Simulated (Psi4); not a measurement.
# A workflow on C3HF (SMILES C#C[C]F)

Aim: a geometry optimisation (triplet C3HF, UBLYP-D3(BJ)/6-31G*), then the energy (doublet C3HF+, UBLYP-D3(BJ)/6-31G*), then a structure relaxation (doublet C3HF+, UBLYP-D3(BJ)/6-31G*) of C3HF. 

The calculation is run with Psi4 1.11.

## (1) The structure to begin with

C3HF: 5 atoms, total charge 0, spin state triplet. SMILES: `C#C[C]F`. The coordinates come from a GFN2-xTB relaxation. The run starts from this shape.

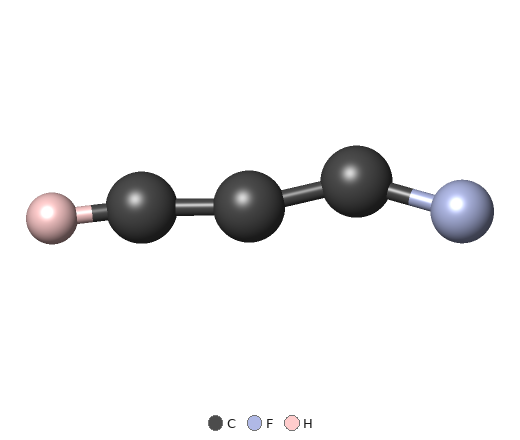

Viewed from a chosen angle; carbon dark grey, fluorine light blue, hydrogen pink.

## (2) A geometry optimisation at UBLYP-D3(BJ)/6-31G(d) (density fitting, Cartesian functions) (run 1)

The input, calc.py:

```python
import psi4

psi4.set_memory(1600000000)
psi4.set_num_threads(1)
psi4.set_output_file('run.log', False)

mol = psi4.geometry("""
0 3
C      1.37207345     2.01522284    -0.05914843
C      0.01031790     0.07354814    -0.02324363
C     -0.94132927    -2.09714246     0.43153786
F     -2.60995744    -3.81235238    -0.13454850
H      2.16891426     3.82072387    -0.21459730
units bohr
""")

psi4.set_options({
    'basis': '6-31G*',
    'reference': 'uks',
})

e_tot, wfn = psi4.optimize('blyp-d3(bj)', return_wfn=True)
print(f'total energy {e_tot:.8f} hartree = {e_tot * 27.211386:.5f} eV')
print(mol.to_string(dtype='xyz', units='Angstrom'))
```

Run with:

```sh
$ python calc.py
```

run.log:

```text
-----------------------------------------

    			 OPTKING 3.0: for geometry optimizations

    			        with contributions from

    			-----------------------------------------

		 -- Optimization Parameters --
	GEOM_MAXITER                   =              50
	ALG_GEOM_MAXITER               =              50
	PRINT                          =               1
	OPT_TYPE                       =             MIN
	STEP_TYPE                      =             RFO
	PROGRAM                        =            PSI4
	STEEPEST_DESCENT_TYPE          =         OVERLAP
	CONJUGATE_GRADIENT_TYPE        =        FLETCHER
	OPT_COORDINATES                =        INTERNAL
	RFO_FOLLOW_ROOT                =           False
	RFO_ROOT                       =               0
	ACCEPT_SYMMETRY_BREAKING       =           False
	DYNAMIC_LVL                    =               0
	DYNAMIC_LVL_MAX                =               0
	IRC_STEP_SIZE                  =             0.2
	IRC_DIRECTION                  =         FORWARD
	IRC_POINTS                     =              20
	IRC_MODE                       =          NORMAL
	IRC_CONVERGENCE                =            -0.7
	INTRAFRAG_STEP_LIMIT           =             0.5
	INTRAFRAG_STEP_LIMIT_MIN       =           0.001
	INTRAFRAG_STEP_LIMIT_MAX       =             1.0
	INTERFRAG_STEP_LIMIT           =             0.5
	INTERFRAG_STEP_LIMIT_MIN       =           0.001
	INTERFRAG_STEP_LIMIT_MAX       =             1.0
	ENSURE_BT_CONVERGENCE          =           False
	SIMPLE_STEP_SCALING            =           False
	CONSECUTIVE_BACKSTEPS          =               0
	RFO_NORMALIZATION_MAX          =             100
	RSRFO_ALPHA_MAX                =     100000000.0
	PRINT_TRAJECTORY_XYZ_FILE      =           False
	WRITE_TRAJECTORY               =           False
	FROZEN_DISTANCE                =
	FROZEN_BEND                    =
gradient() will perform analytic gradient computation.

   => Loading Basis Set <=

    Name: 6-31G*
    Role: ORBITAL
    Keyword: BASIS

   => BLYP-D3(BJ): Empirical Dispersion <=

        s6 =       1.000000
        s8 =       2.699600
        a1 =       0.429800
        a2 =       4.235900

         ---------------------------------------------------------
                                   SCF
                              UKS Reference
                        1 Threads,   1525 MiB Core
         ---------------------------------------------------------

  ==> Geometry <==

    Molecular point group: c1
    Full point group: C1

    Geometry (in Bohr), charge = 0, multiplicity = 3:

       Center              X                  Y                   Z               Mass
    ------------   -----------------  -----------------  -----------------  -----------------
         C            2.123889703223     3.241487245400    -0.084453944528    12.000000000000
         C            0.762134153223     1.299812545400    -0.048549144528    12.000000000000
         C           -0.189513016777    -0.870878054600     0.406232345472    12.000000000000
         F           -1.858141186777    -2.586087974600    -0.159854014528    18.998403162730
         H            2.920730513223     5.046988275400    -0.239902814528     1.007825032230

  Running in c1 symmetry.

  Rotational constants: A =     13.75345  B =      0.13613  C =      0.13482 [cm^-1]
  Rotational constants: A = 412318.13606  B =   4081.04934  C =   4041.90417 [MHz]
  Nuclear repulsion =   85.122048359990117

  Charge       = 0
  Multiplicity = 3
  Electrons    = 28
  Nalpha       = 15
  Nbeta        = 13

  ==> Algorithm <==

  SCF Algorithm Type is DF.
  DIIS enabled.
  MOM disabled.
  Fractional occupation disabled.
  Guess Type is SAD.
  Energy threshold   = 1.00e-08
  Density threshold  = 1.00e-08
  Integral threshold = 1.00e-12

  ==> Primary Basis <==

  Basis Set: 6-31G*
    Blend: 6-31G*
    Number of shells: 26
    Number of basis functions: 62
    Number of Cartesian functions: 62
    Spherical Harmonics?: false
    Max angular momentum: 2

  ==> DFT Potential <==

   => LibXC <=

    Version 7.1.2

   => Composite Functional: BLYP-D3BJ2B <=

    BLYP GGA Exchange-Correlation Functional

    Deriv               =              1
    GGA                 =           TRUE
    Meta                =          FALSE

    Exchange Hybrid     =          FALSE
    MP2 Hybrid          =          FALSE

   => Exchange Functionals <=

    1.0000     XC_GGA_X_B88

   => Correlation Functionals <=

    1.0000     XC_GGA_C_LYP

   => LibXC Density Thresholds  <==

    XC_GGA_C_LYP:  1.00E-14
    XC_GGA_X_B88:  1.00E-15

   => Molecular Quadrature <=

    Radial Scheme          =       TREUTLER
    Pruning Scheme         =           NONE
    Nuclear Scheme         =       TREUTLER

    Blocking Scheme        =         OCTREE
    BS radius alpha        =              1
    Pruning alpha          =              1
    Radial Points          =             75
    Spherical Points       =            302
    Total Points           =         106699
    Total Blocks           =            857
    Max Points             =            256
    Max Functions          =             61
    Weights Tolerance      =       1.00E-15

   => Loading Basis Set <=

    Name: (6-31G* AUX)
    Role: JKFIT
    Keyword: DF_BASIS_SCF
 [ 0.00057405 -0.01115036  0.00772269]
 [ 0.00115079  0.02874433 -0.01935663]
 [ 0.01320190  0.00788021  0.00843379]
[... 18 lines of this table left out ...]
	   0.000000   0.037336

[... 100 lines left out ...]
	   Step    Total Energy     Delta E     Max Force     RMS Force      Max Disp      RMS Disp
[... 114 lines left out ...]
	Measures of convergence in internal coordinates in au.
[... 115 lines left out ...]
	                                 ==> Convergence Check <==
[... 105 lines left out ...]
	   Step    Total Energy     Delta E     Max Force     RMS Force      Max Disp      RMS Disp
[... 113 lines left out ...]
	                                 ==> Convergence Check <==
[... 85 lines left out ...]
	Current energy:      -214.5135124104
[... 99 lines left out ...]
	  Convergence Criteria     1.00e-06 *    3.00e-04 *             o    1.20e-03 *             o
[... 115 lines left out ...]
	   Step    Total Energy     Delta E     Max Force     RMS Force      Max Disp      RMS Disp
[... 105 lines left out ...]
INFO     [psi4.optking.stepAlgorithms:296] 	Convergence check returned False
[... 113 lines left out ...]
	   Step    Total Energy     Delta E     Max Force     RMS Force      Max Disp      RMS Disp
[... 112 lines left out ...]
	Measures of convergence in internal coordinates in au.
[... 89 lines left out ...]
	Measures of convergence in internal coordinates in au. (Any backward steps not shown.)
[... 37 lines left out ...]
    VV10 Nonlocal Energy =                  0.0000000000000000
[... 157 lines left out ...]
	  Convergence Criteria     1.00e-06 *    3.00e-04 *             o    1.20e-03 *             o
[... 150 lines left out ...]
   @DF-UKS iter   2:  -214.51345803444991    2.07024e-04   3.78377e-04 DIIS/ADIIS
[... 8 lines left out ...]
   @DF-UKS iter  11:  -214.51372430759321   -1.84741e-12   4.24638e-09 DIIS
[... 26 lines left out ...]
    Nuclear Repulsion Energy =             83.8949913670142138
[... 31 lines left out ...]
 Dipole Z            :         -0.0761748            0.0657765           -0.0103983
[... 203 lines left out ...]
   @DF-UKS iter   1:  -214.51356826603339   -3.62226e-03   2.32797e-04 DIIS/ADIIS
[... 8 lines left out ...]
   @DF-UKS iter  10:  -214.51371313618915   -2.06342e-11   2.07368e-08 DIIS
[... 23 lines left out ...]
  @DF-UKS Final Energy:  -214.51371313619123
[... 34 lines left out ...]
 Dipole Y            :         -3.3395836            3.7622284            0.4226448
[... 192 lines left out ...]
   @DF-UKS iter   0:  -214.51546542105362   -2.14515e+02   9.23206e-04
[... 8 lines left out ...]
   @DF-UKS iter   9:  -214.51377210049313   -2.20297e-10   7.21442e-08 DIIS
[... 17 lines left out ...]
    Final Occupation by Irrep:
[... 40 lines left out ...]
 Dipole X            :         -2.2498434            2.3381464            0.0883030
[... 191 lines left out ...]
                           Total Energy        Delta E     RMS |[F,P]|
[... 9 lines left out ...]
   @DF-UKS iter   8:  -214.51379973421498   -8.00611e-10   1.76070e-07 DIIS
[... 16 lines left out ...]
   @S   Observed:                1.000000000E+00
[... 18 lines left out ...]
    Total Energy =                       -214.5137997343342136
[... 195 lines left out ...]
    Weights Tolerance      =       1.00E-15
[... 28 lines left out ...]
   @DF-UKS iter   7:  -214.51385150828463   -4.22295e-09   3.94898e-07 DIIS
[... 16 lines left out ...]
   @S   Observed:                1.000000000E+00
[... 18 lines left out ...]
    Total Energy =                       -214.5138515087506335
[... 195 lines left out ...]
    Weights Tolerance      =       1.00E-15
[... 28 lines left out ...]
   @DF-UKS iter   7:  -214.51390106089298   -2.34655e-08   1.09736e-06 DIIS
[... 16 lines left out ...]
   @S   Expected:                1.000000000E+00
[... 18 lines left out ...]
    VV10 Nonlocal Energy =                  0.0000000000000000
[... 126 lines left out ...]
	  Convergence Criteria     1.00e-06 *    3.00e-04 *             o    1.20e-03 *             o
[... 97 lines left out ...]
   @DF-UKS iter   6:  -214.51390399907044   -3.01742e-09   1.14423e-06 DIIS
[... 16 lines left out ...]
   @S   Expected:                1.000000000E+00
[... 18 lines left out ...]
    VV10 Nonlocal Energy =                  0.0000000000000000
[... 126 lines left out ...]
	  Convergence Criteria     1.00e-06 *    3.00e-04 *             o    1.20e-03 *             o
[... 97 lines left out ...]
   @DF-UKS iter   6:  -214.51390433197571   -8.46967e-10   6.00329e-07 DIIS
[... 16 lines left out ...]
   @S   Observed:                1.000000000E+00
[... 37 lines left out ...]
    Final Occupation by Irrep:
              A
    DOCC [    13 ]
    SOCC [     2 ]
    NA   [    15 ]
    NB   [    13 ]

  @DF-UKS Final Energy:  -214.51390433256228

   => Energetics <=

    Nuclear Repulsion Energy =             83.9339641789573818
    One-Electron Energy =                -458.9030191503333640
    Two-Electron Energy =                 187.3619094101421183
    DFT Exchange-Correlation Energy =     -26.9014765857561216
    Empirical Dispersion Energy =          -0.0052821855723371
    VV10 Nonlocal Energy =                  0.0000000000000000
    Total Energy =                       -214.5139043325622765

  UHF NO Occupations:
  HONO-2 :   13  A 1.9931230
  HONO-1 :   14  A 1.0000000
  HONO-0 :   15  A 1.0000000
  LUNO+0 :   16  A 0.0068770
  LUNO+1 :   17  A 0.0065150
  LUNO+2 :   18  A 0.0004832
  LUNO+3 :   19  A 0.0002983

Computation Completed

Properties will be evaluated at   0.000000,   0.000000,   0.000000 [a0]

Properties computed using the SCF density matrix

 Multipole Moments:

 ------------------------------------------------------------------------------------
     Multipole            Electronic (a.u.)      Nuclear  (a.u.)        Total (a.u.)
 ------------------------------------------------------------------------------------

 L = 1.  Multiply by 2.5417464519 to convert [e a0] to [Debye]
 Dipole X            :         -2.2607473            2.3159337            0.0551864
 Dipole Y            :         -3.3373462            3.7526155            0.4152692
 Dipole Z            :         -0.0715375            0.0778697            0.0063322
 Magnitude           :                                                    0.4189680

 ------------------------------------------------------------------------------------

	total time  =          4 seconds =       0.07 minutes

         ------------------------------------------------------------
                                   SCF GRAD
         ------------------------------------------------------------

  ==> Geometry <==

    Molecular point group: c1
    Full point group: C1

    Geometry (in Bohr), charge = 0, multiplicity = 3:

       Center              X                  Y                   Z               Mass
    ------------   -----------------  -----------------  -----------------  -----------------
         C            2.232004451230     3.149172337445    -0.276132568853    12.000000000000
         C            0.858476909160     1.221490051893     0.078882111580    12.000000000000
         C           -0.176810101327    -0.975691572767     0.686082199726    12.000000000000
         F           -1.982204870679    -2.416646217596    -0.301019883227    18.998403162730
         H            2.673749995639     5.132606533179    -0.145941808531     1.007825032230

  Nuclear repulsion =   83.933964178957382

   => Molecular Quadrature <=

    Radial Scheme          =       TREUTLER
    Pruning Scheme         =           NONE
    Nuclear Scheme         =       TREUTLER

    Blocking Scheme        =         OCTREE
    BS radius alpha        =              1
    Pruning alpha          =              1
    Radial Points          =             75
    Spherical Points       =            302
    Total Points           =         106817
    Total Blocks           =            862
    Max Points             =            256
    Max Functions          =             61
    Weights Tolerance      =       1.00E-15

  -Total Gradient:
     Atom            X                  Y                   Z
    ------   -----------------  -----------------  -----------------
       1        0.000040512835    -0.000016598290    -0.000018066279
       2       -0.000009055086     0.000024729049     0.000048911796
       3        0.000015551029    -0.000051587768     0.000014431889
       4        0.000051029569     0.000008337613     0.000089906079
       5       -0.000029504223     0.000023677053    -0.000017841810

	total time  =          2 seconds =       0.03 minutes

    			-----------------------------------------

    			 OPTKING 3.0: for geometry optimizations

    			        with contributions from

    			-----------------------------------------

	                            ===> Fragment 1 <==

	 Z (Atomic Numbers)          Masses                          Geom
	       6.000000            12.000000          2.23200445  3.14917234 -0.27613257
	       6.000000            12.000000          0.85847691  1.22149005  0.07888211
	       6.000000            12.000000         -0.17681010 -0.97569157  0.68608220
	       9.000000            18.998403         -1.98220487 -2.41664622 -0.30101988
	       1.000000             1.007825          2.67375000  5.13260653 -0.14594181

	 - Coordinate -           - BOHR/RAD -       - ANG/DEG -
	 R(1,2)           =         2.393444           1.266556
	 R(1,5)           =         2.036197           1.077509
	 R(2,3)           =         2.503621           1.324859
[... 5 lines of this table left out ...]
	 D(3,2,1,5)       =        -2.149402        -123.151672

	        --- Internal Coordinate Step in ANG or DEG, aJ/ANG or AJ/DEG ---
	-------------------------------------------------------------------------------
	           Coordinate      Previous         Force          Change          New
	           ----------      --------        ------          ------        ------
	               R(1,2)       1.26656       -0.00008       -0.00009       1.26646
	               R(1,5)       1.07751       -0.00009       -0.00006       1.07745
	               R(2,3)       1.32486       -0.00011        0.00003       1.32489
[... 5 lines of this table left out ...]
	           D(3,2,1,5)    -123.15167        0.00000        0.34494    -122.80673
	-------------------------------------------------------------------------------

	                                 ==> Convergence Check <==

	Measures of convergence in internal coordinates in au.

	Criteria marked as inactive (o), active & met (*), and active & unmet ( ).

	----------------------------------------------------------------------------------------------
	   Step    Total Energy     Delta E     Max Force     RMS Force      Max Disp      RMS Disp
	----------------------------------------------------------------------------------------------
	  Convergence Criteria     1.00e-06 *    3.00e-04 *             o    1.20e-03 *             o
	----------------------------------------------------------------------------------------------
	    20    -214.51390433   -3.31e-07 *    3.70e-05 *    1.93e-05 o    6.02e-03      2.52e-03 o  ~
	----------------------------------------------------------------------------------------------

Next Geometry in Ang
	Fragment 1 (Ang)

	    C   1.1803698302   1.6668658168  -0.1459891844
	    C   0.4542744908   0.6462912835   0.0414575328
	    C  -0.0936647092  -0.5162977606   0.3631337323
	    F  -1.0488421466  -1.2791545448  -0.1592394961
	    H   1.4156608848   2.7160606962  -0.0772059079

    Final optimized geometry and variables:
    Molecular point group: c1
    Full point group: C1

    Geometry (in Bohr), charge = 0, multiplicity = 3:

    C            2.232004451230     3.149172337445    -0.276132568853
    C            0.858476909160     1.221490051893     0.078882111580
    C           -0.176810101327    -0.975691572767     0.686082199726
    F           -1.982204870679    -2.416646217596    -0.301019883227
    H            2.673749995639     5.132606533179    -0.145941808531

[set-up sections that repeat, and orbital energies of the middle runs, are left out above]
```

The script printed:

```text
Optimizer: Optimization complete!
total energy -214.51390433 hartree = -5837.22065 eV
5
0 3 C3FH
C                     1.181125889705     1.666470233448    -0.146123062561
C                     0.454286416214     0.646384698522     0.041742615777
C                    -0.093563876238    -0.516313744951     0.363059064741
F                    -1.048937644443    -1.278834104603    -0.159292862162
H                     1.414887564721     2.716058408694    -0.077229079159
```

Wall time 2.3 min (1 thread of AMD EPYC 7R43 (Zen 3), shared host); peak memory 0.41 GiB.

Step by step:

```tsv
step	energy from the first frame kept (eV)	largest force (eV/Å)
0	0.0000	1.7830
1	-0.0928	0.7697
2	-0.1279	0.7064
3	-0.1481	0.2465
4	-0.1493	0.1407
5	-0.1500	0.1229
6	-0.1509	0.1293
7	-0.1514	0.0755
8	-0.1517	0.0608
9	-0.1523	0.0877
10	-0.1565	0.4446
11	-0.1570	0.5599
12	-0.1622	0.1910
13	-0.1619	0.2230
14	-0.1635	0.1426
15	-0.1643	0.1828
16	-0.1657	0.1588
17	-0.1671	0.0432
18	-0.1671	0.0120
19	-0.1671	0.0053
```

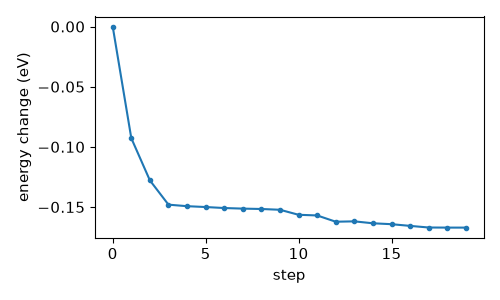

Energy along the run.

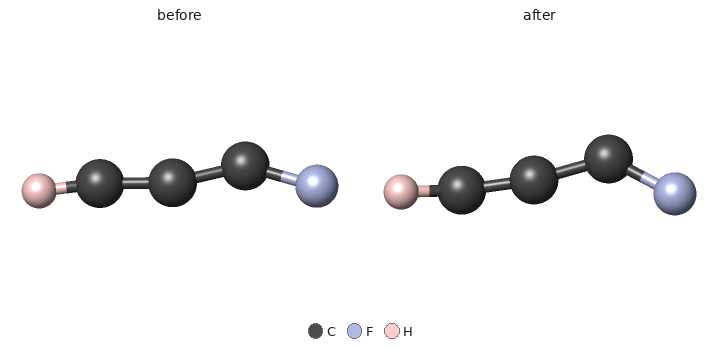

Before and after, at one scale.

After the run. Bond lengths: C1–C2 1.267 Å, C2–C3 1.325 Å, C3–F4 1.329 Å, C1–H5 1.078 Å. Angles: C1–C2–C3 168.6°, C2–C3–F4 134.9°, C2–C1–H5 154.1°.

## (3) The doublet cation: the energy at UBLYP-D3(BJ)/6-31G(d) (density fitting, Cartesian functions) (run 2)

The input, job.inp:

```
memory 1600 MB

molecule {
  1 2
  C      0.783282     1.017559    -0.132732
  C      0.056442    -0.002526     0.055134
  C     -0.491408    -1.165225     0.376450
  F     -1.446782    -1.927745    -0.145902
  H      1.017044     2.067147    -0.063838
}

set basis 6-31G*
set reference uks

energy('blyp-d3(bj)')
print_variables()
```

Run with:

```sh
$ psi4 -i job.inp -o job.out -n 1
```

job.out (excerpt; [...] marks lines left out):

```text
[...]
  Running in c1 symmetry.
[...]
  Nuclear repulsion =   83.933961830813161
[...]
  Multiplicity = 2
[...]
  Nalpha       = 14
  Nbeta        = 13
[...]
    Number of basis functions: 62
[...]
   @DF-UKS iter   1:  -214.01567808337515    6.71470e-02   9.20268e-03 DIIS/ADIIS
[...]
   @DF-UKS iter  12:  -214.20519551975713   -9.58246e-09   4.16041e-07 DIIS
[...]
   @S^2 Observed:                7.614430297E-01
[...]
    Orbital Energies [Eh]
    ---------------------
    Alpha Occupied:
       1A    -24.662640     2A    -10.381122     3A    -10.292119
       4A    -10.254924     5A     -1.435521     6A     -1.016436
       7A     -0.924276     8A     -0.807170     9A     -0.744734
      10A     -0.703307    11A     -0.701363    12A     -0.575265
      13A     -0.572405    14A     -0.490443
    Alpha Virtual:
      15A     -0.446361    16A     -0.308787    17A     -0.243051
      18A     -0.148033    19A     -0.108660    20A      0.028800
      21A      0.123903    22A      0.161900    23A      0.197327
      24A      0.202079    25A      0.249631    26A      0.270400
[...]
  @DF-UKS Final Energy:  -214.20519551975713
   => Energetics <=
    Nuclear Repulsion Energy =             83.9339618308131605
    One-Electron Energy =                -450.6711757938808205
    Two-Electron Energy =                 179.0376915001724001
    DFT Exchange-Correlation Energy =     -26.5003908713329892
    Empirical Dispersion Energy =          -0.0052821855288539
    VV10 Nonlocal Energy =                  0.0000000000000000
    Total Energy =                       -214.2051955197571260
[...]
 Multipole Moments:
 ------------------------------------------------------------------------------------
     Multipole            Electronic (a.u.)      Nuclear  (a.u.)        Total (a.u.)
 ------------------------------------------------------------------------------------
 L = 1.  Multiply by 2.5417464519 to convert [e a0] to [Debye]
 Dipole X            :         -1.4376637            2.3159345            0.8782708
 Dipole Y            :         -2.4109118            3.7526150            1.3417032
 Dipole Z            :         -0.0412512            0.0778699            0.0366187
 Magnitude           :                                                    1.6040162
[...]
```

Wall time 12 s (1 thread of AMD EPYC 7R43 (Zen 3), shared host); peak memory 0.37 GiB.

(Continued in part 2 of 2.)
